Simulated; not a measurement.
# A defect in a wire: (4,0) C nanotube, N in place of one C, part 5 of 5

What does the defect do to the conductance?

DFT PBE, plane waves, PAW; relaxation of a wire's period (the session's first sound run).

So far, transmission at the energy nearest the Fermi level, one spin: step 5 (transmission between the leads) 2.88. Also conductance of the lead as this run defines it (G₀): step 3 (the perfect wire) 3.00.

**7. A varied input**

This step: DFT PBE, plane waves, PAW; channels and complex bands of a perfect wire; changed: scf.convergence.dr2_threshold = 1e-09, kpoints.mp_grid.shift = [0.0, 0.0, 0.5].

System of this step: (4,0) C nanotube. The cell holds 16 atoms: 16 C. Cell: a = 9.932 Å, b = 9.932 Å, c = 4.216 Å, α = 90.0°, β = 90.0°, γ = 90.0°. Vacuum lies along a and b. The structure's axis is c.

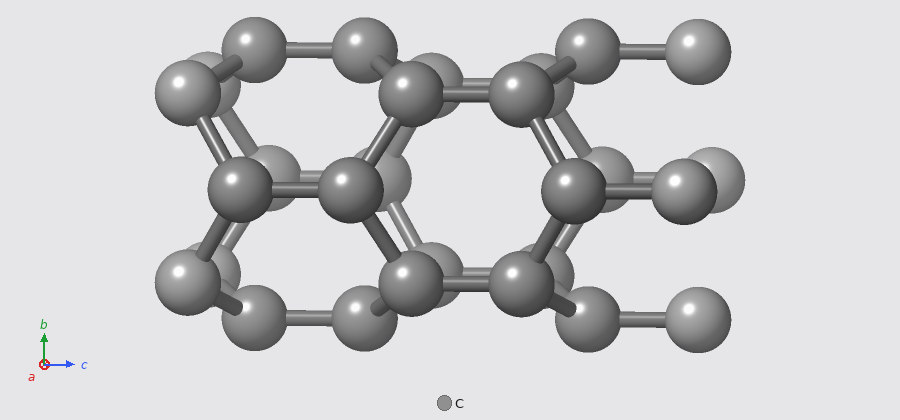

The cell of this step (carbon grey). Some periodic images of atoms are drawn too.

The atoms of the run on the perfect lead are kept and the input is varied, to see whether the result depends on it.

The input, input.yaml:

```yaml
crystal:
  lattice:
    - [9.932, 0.0, 0.0]
    - [0.0, 9.932, 0.0]
    - [0.0, 0.0, 4.2163403196]
  atoms:
    - { symbol: C, position: [0.330192775, 0.499977252, 0.002066957] }
    - { symbol: C, position: [0.499977252, 0.669761728, 0.002066957] }
    - { symbol: C, position: [0.499977252, 0.330192775, 0.002066957] }
    - { symbol: C, position: [0.669761728, 0.499977252, 0.002066957] }
    - { symbol: C, position: [0.330192775, 0.499977252, 0.331266377] }
    - { symbol: C, position: [0.499977252, 0.669761728, 0.331266377] }
    - { symbol: C, position: [0.499977252, 0.330192775, 0.331266377] }
    - { symbol: C, position: [0.669761728, 0.499977252, 0.331266377] }
    - { symbol: C, position: [0.37990611, 0.620048393, 0.502107724] }
    - { symbol: C, position: [0.37990611, 0.37990611, 0.502107724] }
    - { symbol: C, position: [0.620048393, 0.620048393, 0.502107724] }
    - { symbol: C, position: [0.620048393, 0.37990611, 0.502107724] }
    - { symbol: C, position: [0.37990611, 0.620048393, 0.83122561] }
    - { symbol: C, position: [0.37990611, 0.37990611, 0.83122561] }
    - { symbol: C, position: [0.620048393, 0.620048393, 0.83122561] }
    - { symbol: C, position: [0.620048393, 0.37990611, 0.83122561] }
kpoints:
  mp_grid: { grid: [1, 1, 19], shift: [0.0, 0.0, 0.5] }
scf:
  occupations: { method: fermi_dirac, width: 0.05 }
  convergence: { dr2_threshold: 1.0e-09 }
hamiltonian:
  xc: pbe
output:
  transmission:
    e_range: [-1.26, 1.26]
    de: 0.035
    kmesh: [1, 1]
    reduced_basis: true
    leads: [[0, 0]]
basis:
  ecutwfc: "350 eV"
```

On the command line:

```
> dft run input.yaml --threads 4 --pin off --max-ram 16384MiB --backend cpu --events-out ev --progress --plain --runs-dir out
```

Numbers of over 12 decimals in the logs are rounded to 6 here.

Log:

```text
[...]
Crystal: 16 atoms, lattice volume = 415.919 Å³
Basis set: ecut = 350 eV, 6209 PW (Γ)
Bands: 48, of which v1, the nominal top of the filled ones, is band 32 counted from 1 (31 counted from 0)
Symmetry: 16 space group operations
[...]
k-points: 10 of 19
[...]
SCF iter   1: F=—  HF=-4002.738142 eV  |F-HF|=—  |Δ(HF+E_count)|=         —  Δρ=7.20e-3  dr2=1.54e-1  ethr=1.77e-3  ⟨swp⟩=11.5  Hψ=3088  notcnv=0  defer=51
[...]
SCF iter   8: F=-4002.719020 eV  HF=-4002.719020 eV  |F-HF|=2.72e-10  |Δ(HF+E_count)|=   1.97e-8  Δρ=4.43e-7  dr2=4.95e-10  ethr=1.56e-12  ⟨swp⟩=18.6  Hψ=2839  notcnv=0
SCF 1 converged in 8 iterations: F = -4002.719020 eV  dr2 = 4.95e-10
[...]
transmission: 7 of 7 steps passed
SCF converged after 8 iterations
Free energy (F): -4002.719020 eV
[...]
Internal energy: -4002.710583 eV  (E = F + TS)
E sigma→0 (E₀):  -4002.714801 eV
Entropy (-TS):   -0.008437 eV (-0.527 meV/atom)
Fermi energy:    -1.675206 eV
[...]
--- Band table (eV; the first three rows and the last of 10) ---
  k-point 0: bands = [... 28 lower, -2.7889, -2.4036, -2.3868, -1.1402, -1.1402, -0.6571, -0.6571, 2.7687, ... 12 higher]
  k-point 1: bands = [... 28 lower, -2.4759, -2.3841, -2.3682, -1.5026, -1.5026, -0.3205, -0.3205, 2.6814, ... 12 higher]
  k-point 2: bands = [... 28 lower, -2.3470, -2.3316, -2.1418, -1.8980, -1.8980, 0.0273, 0.0273, 2.5140, ... 12 higher]
  k-point 9: bands = [... 28 lower, -4.3495, -4.3495, -1.9877, -1.9795, 0.1703, 0.1751, 1.8378, 1.8867, ... 12 higher]
--- Transmission ---
  basis      : 725 plane waves across, 7 finite elements along
  points     : 1, standing for a mesh of 1 x 1
[...]
crystal 0  : C16, at the sites [0, 0], period 4.2163 Å: whole cells are its period
[...]
filled         : 14.8 meV over the level at which it is neutral
    channels       : 3.000000e0 a spin
[...]
```

Run time: 7.1 min. Hardware: 4 threads of Arm Neoverse V1, shared host; peak memory 4.7 GiB; 25 min of CPU time.

Numbers from this step:

| Quantity | Value |
| --- | --- |
| energy at zero smearing | -4002.7148 eV |

The open channels of the lead, one spin by energy, zero at the Fermi level:

```
energy (eV)  open channels of the lead, one spin
     -1.190                                    3
     -1.015                                    3
     -0.805                                    3
     -0.595                                    5
     -0.385                                    5
     -0.210                                    3
      0.000                                    3
      0.210                                    3
      0.385                                    3
      0.595                                    3
      0.805                                    1
      1.015                                    3
      1.190                                    3
```

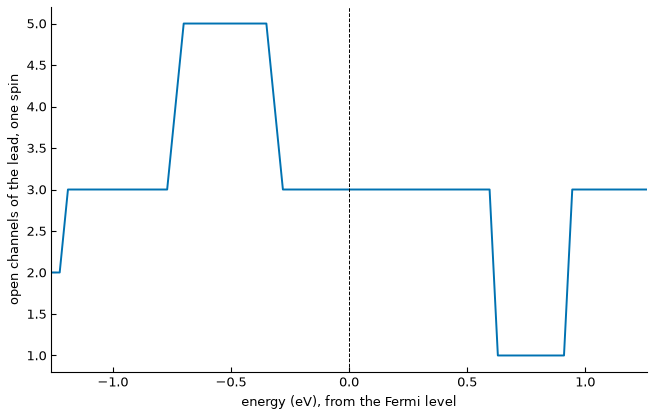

Open channels of the lead, one spin, plotted against energy.

It took 7.1 min against 7.6 min for the run it varies, and the conductance is 3.00 G₀ against 3.00 G₀.

The channels at the energy nearest the Fermi level, one spin and conductance of the lead as this run defines it stay within 0.2 % plus 0.001 of the run it varies.

**8. Outcome**

```
conductance of the perfect wire  : 3.00 G₀
conductance, N in place of one C : 2.88 G₀
thermopower, N in place of one C : 0.364 μV/K
```

What this shows: Summed over the computed window, 84 % of the lead's open channels pass the defect; the conductance at 300 K is 2.88 G₀. With N in place of one C, 96 % of the conductance of that run's own lead (3.00 G₀) is left, so it scatters little at the Fermi level. Transport is coherent and elastic here: the atoms are frozen, so scattering by vibrations plays no part. A cutoff under the files' recommended one was taken to save time; its effect on T(E) was not tested here. A cell with an odd number of electrons ran without spin; a level of the scatterer near the Fermi level could split if spin were allowed.

[Logs are printed without paths, hosts, clocks, repeated set-up lines and the standing remarks that a program may print on its own settings, such as how far it seeks lower states.]

[Hosts, paths, dates, database ids (printed as entryN), source tags and the programs' standing remarks are cut or masked in the printed files.]
